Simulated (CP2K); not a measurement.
# Near-edge X-ray absorption of propane by TDDFT, part 2 of 2

Wanted: line positions and strengths at the C K edge of propane.

CP2K 2026.2; core excitations of propane by linear-response TDDFT with core-valence separation.

So far. Step 2 (Relaxing the start structure): The optimisation converged. Bond lengths (Å): C1–C2 1.531, C2–C3 1.531, C–H 1.099 to 1.102. Step 4 (GW2X correction, C K edge): Against PBEh(45%) in aug-cc-pVDZ, the leading lines move by +6.38 eV (C1, to 290.59) and +6.16 eV (C2, to 289.86).

## (5) Another functional, C K edge

Level of this step: core excitations by linear-response TDDFT with core-valence separation, all-electron GAPW, PBE0 (CP2K).

Changed: functional from PBEh(45%) to PBE0.

run.inp reads:

```
&GLOBAL
  PROJECT mol
  RUN_TYPE ENERGY
  PRINT_LEVEL LOW
  PREFERRED_DIAG_LIBRARY SCALAPACK
&END GLOBAL
&FORCE_EVAL
  &DFT
    BASIS_SET_FILE_NAME EMSL_BASIS_SETS
    POTENTIAL_FILE_NAME POTENTIAL
    AUTO_BASIS RI_XAS MEDIUM
    CHARGE 0
    &MGRID
      CUTOFF 300
      REL_CUTOFF 50
      NGRIDS 5
    &END MGRID
    &QS
      METHOD GAPW
    &END QS
    &POISSON
      PERIODIC NONE
      PSOLVER WAVELET
    &END POISSON
    &SCF
      SCF_GUESS ATOMIC
      EPS_SCF 1.0E-07
      MAX_SCF 60
    &END SCF
    &XC
      &XC_FUNCTIONAL
        &HYB_GGA_XC_PBEH
        &END HYB_GGA_XC_PBEH
      &END XC_FUNCTIONAL
      &HF
        FRACTION 0.25
        &MEMORY
          MAX_MEMORY 3600
        &END MEMORY
      &END HF
    &END XC
    &XAS_TDP
      &DONOR_STATES
        DEFINE_EXCITED BY_INDEX
        ATOM_LIST 1 2
        STATE_TYPES 1s 1s
        N_SEARCH 3
        LOCALIZE
      &END DONOR_STATES
      TAMM_DANCOFF T
      N_EXCITED 30
      GRID C 150 200
      &KERNEL
        RI_REGION 3
        &XC_FUNCTIONAL
          &HYB_GGA_XC_PBEH
          &END HYB_GGA_XC_PBEH
        &END XC_FUNCTIONAL
        &EXACT_EXCHANGE
          FRACTION 0.25
        &END EXACT_EXCHANGE
      &END KERNEL
    &END XAS_TDP
    &LOCALIZE
    &END LOCALIZE
  &END DFT
  &SUBSYS
    &CELL
      ABC 13 13 13
      PERIODIC NONE
    &END CELL
    &TOPOLOGY
      &CENTER_COORDINATES
      &END CENTER_COORDINATES
    &END TOPOLOGY
    &COORD
      C     1.140537    0.516470   -0.322537
      C     0.131868   -0.604658   -0.059212
      C    -1.237916   -0.071219    0.366900
      H     2.119852    0.122133   -0.627693
      H     0.786340    1.186136   -1.120372
      H     1.292624    1.129641    0.578127
      H     0.523999   -1.278812    0.718495
      H     0.021908   -1.221725   -0.965020
      H    -1.954669   -0.883115    0.552445
      H    -1.159677    0.524283    1.288645
      H    -1.664866    0.580866   -0.409777
    &END COORD
    &KIND C
      BASIS_SET aug-cc-pVDZ
      POTENTIAL ALL
    &END KIND
    &KIND H
      BASIS_SET aug-cc-pVDZ
      POTENTIAL ALL
    &END KIND
  &END SUBSYS
&END FORCE_EVAL
```

Run with:

```console
$ OMP_NUM_THREADS=2 cp2k.psmp -i run.inp -o run.out
```

Numbers of over 12 decimals in the logs are rounded to 6 here.

Log:

```text
 [... SCF ...]
 Total energy:                                              -118.995995
 [...]
  # Start of calculations for donor state of type 1s for atom   1 of kind C
    The following localized MO(s) have been associated with the donor state(s)
    based on the overlap with the components of a minimal STO basis:
                                             Spin   MO index     overlap(sum)
                                                1          2          0.98914
[...]
Mulliken population analysis retricted to the associated MO(s) yields:
                                                  Spin  MO index     charge
                                                     1         1      0.988
    Calculations done:
    First singlet XAS excitation energy (eV):                277.151694
  !===========================================================================!
  !     End of TDDFPT driven X-rays absorption spectroscopy calculations      !
  !===========================================================================!
 ENERGY| Total FORCE_EVAL ( QS ) energy [hartree]           -118.995995
```

The job ended after 48 s (2 threads of Arm Neoverse V1, shared host; peak memory 1.5 GiB; 83 s of CPU time).

Against PBEh(45%) in aug-cc-pVDZ, the leading line moves by -6.55 eV, to 277.15 eV; the strength of C2's goes from 0.0091 to 0.0043. For C1 the rule picks another line of the list in the two runs, so no shift is given. The next line of C2 over the strength cut lies 0.70 eV higher, against 0.64.

## (6) Another basis, C K edge

Changed: basis from aug-cc-pVDZ to aug-pc-1.

run.inp reads:

```
&GLOBAL
  PROJECT mol
  RUN_TYPE ENERGY
  PRINT_LEVEL LOW
  PREFERRED_DIAG_LIBRARY SCALAPACK
&END GLOBAL
&FORCE_EVAL
  &DFT
    BASIS_SET_FILE_NAME EMSL_BASIS_SETS
    POTENTIAL_FILE_NAME POTENTIAL
    AUTO_BASIS RI_XAS MEDIUM
    CHARGE 0
    &MGRID
      CUTOFF 300
      REL_CUTOFF 50
      NGRIDS 5
    &END MGRID
    &QS
      METHOD GAPW
    &END QS
    &POISSON
      PERIODIC NONE
      PSOLVER WAVELET
    &END POISSON
    &SCF
      SCF_GUESS ATOMIC
      EPS_SCF 1.0E-07
      MAX_SCF 60
    &END SCF
    &XC
      &XC_FUNCTIONAL
        &HYB_GGA_XC_PBEH
          _BETA 0.45
        &END HYB_GGA_XC_PBEH
      &END XC_FUNCTIONAL
      &HF
        FRACTION 0.45
        &MEMORY
          MAX_MEMORY 3600
        &END MEMORY
      &END HF
    &END XC
    &XAS_TDP
      &DONOR_STATES
        DEFINE_EXCITED BY_INDEX
        ATOM_LIST 1 2
        STATE_TYPES 1s 1s
        N_SEARCH 3
        LOCALIZE
      &END DONOR_STATES
      TAMM_DANCOFF T
      N_EXCITED 30
      GRID C 150 200
      &KERNEL
        RI_REGION 3
        &XC_FUNCTIONAL
          &HYB_GGA_XC_PBEH
            _BETA 0.45
          &END HYB_GGA_XC_PBEH
        &END XC_FUNCTIONAL
        &EXACT_EXCHANGE
          FRACTION 0.45
        &END EXACT_EXCHANGE
      &END KERNEL
    &END XAS_TDP
    &LOCALIZE
    &END LOCALIZE
  &END DFT
  &SUBSYS
    &CELL
      ABC 13 13 13
      PERIODIC NONE
    &END CELL
    &TOPOLOGY
      &CENTER_COORDINATES
      &END CENTER_COORDINATES
    &END TOPOLOGY
    &COORD
      C     1.140537    0.516470   -0.322537
      C     0.131868   -0.604658   -0.059212
      C    -1.237916   -0.071219    0.366900
      H     2.119852    0.122133   -0.627693
      H     0.786340    1.186136   -1.120372
      H     1.292624    1.129641    0.578127
      H     0.523999   -1.278812    0.718495
      H     0.021908   -1.221725   -0.965020
      H    -1.954669   -0.883115    0.552445
      H    -1.159677    0.524283    1.288645
      H    -1.664866    0.580866   -0.409777
    &END COORD
    &KIND C
      BASIS_SET aug-pc-1
      POTENTIAL ALL
    &END KIND
    &KIND H
      BASIS_SET aug-pc-1
      POTENTIAL ALL
    &END KIND
  &END SUBSYS
&END FORCE_EVAL
```

Log:

```text
 [... SCF ...]
 Total energy:                                              -118.991499
 [...]
  # Start of calculations for donor state of type 1s for atom   1 of kind C
    The following localized MO(s) have been associated with the donor state(s)
    based on the overlap with the components of a minimal STO basis:
                                             Spin   MO index     overlap(sum)
                                                1          2          0.99444
[...]
Mulliken population analysis retricted to the associated MO(s) yields:
                                                  Spin  MO index     charge
                                                     1         1      0.994
    Calculations done:
    First singlet XAS excitation energy (eV):                283.423872
  !===========================================================================!
  !     End of TDDFPT driven X-rays absorption spectroscopy calculations      !
  !===========================================================================!
 ENERGY| Total FORCE_EVAL ( QS ) energy [hartree]           -118.991499
```

Elapsed: 51 s, on 2 threads; peak memory 1.5 GiB; 87 s of CPU time.

Against PBEh(45%) in aug-cc-pVDZ, the leading line moves by -0.28 eV, to 283.42 eV. For C1 the rule picks another line of the list in the two runs, so no shift is given.

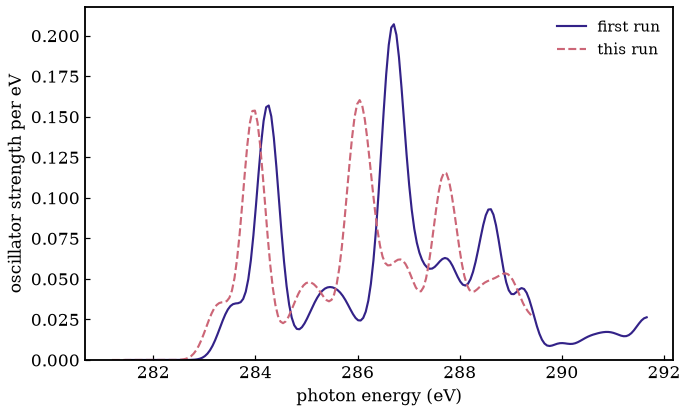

This run beside the first.

## (7) The C K edge level by level

| level | exact exchange (%) | C1 (eV) | C2 (eV) |
| --- | --- | --- | --- |
| PBE0 | 25 | 276.94 | 277.15 |
| PBEh(45%) | 45 | 284.21* | 283.70 |
| PBEh(45%) + GW2X | 45 | 290.59* | 289.86 |

Leading lines; a star marks one with a weaker line over the strength cut below it.

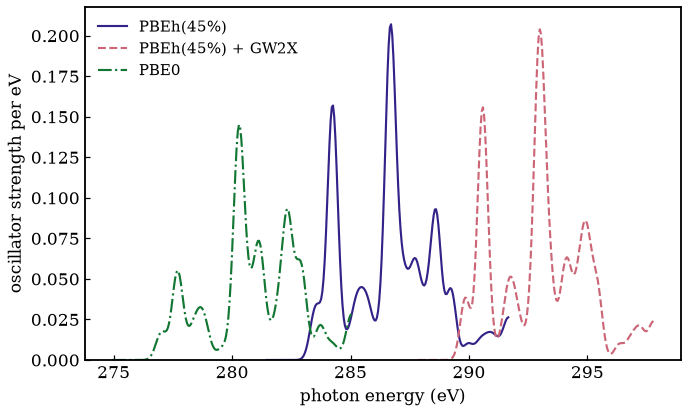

The spectrum at each level.

## (8) What came out

```
C 1s ionisation energy, PBEh(45%) + GW2X  : C1 291.80 and C2 291.82 eV
C K edge, leading lines, PBEh(45%) + GW2X : C1 290.59 eV and C2 289.86 eV
```

In words: At PBEh(45%) + GW2X the leading lines run from C2 (bonded to 2 C and 2 H) to C1 (bonded to C and 3 H) over 0.73 eV. Lines are vertical, at one geometry, with no vibrational structure. GW2X ionisation energies and lines can be off by 1 to 2 eV either way, and a good line position may hide errors that cancel. These values hold no scalar relativity, about 0.1 eV for C 1s. Rydberg lines, and the discretised continuum above threshold, depend on the basis and the box.

[Banner, clock and machine lines of the logs are left out without a mark of their own.]

[Logs are printed without paths, hosts, clocks, repeated set-up lines and the standing remarks that a program may print on its own settings, such as how far it seeks lower states.]

[Hosts, paths, dates, database ids (printed as entryN), source tags and the programs' standing remarks are cut or masked in the printed files.]
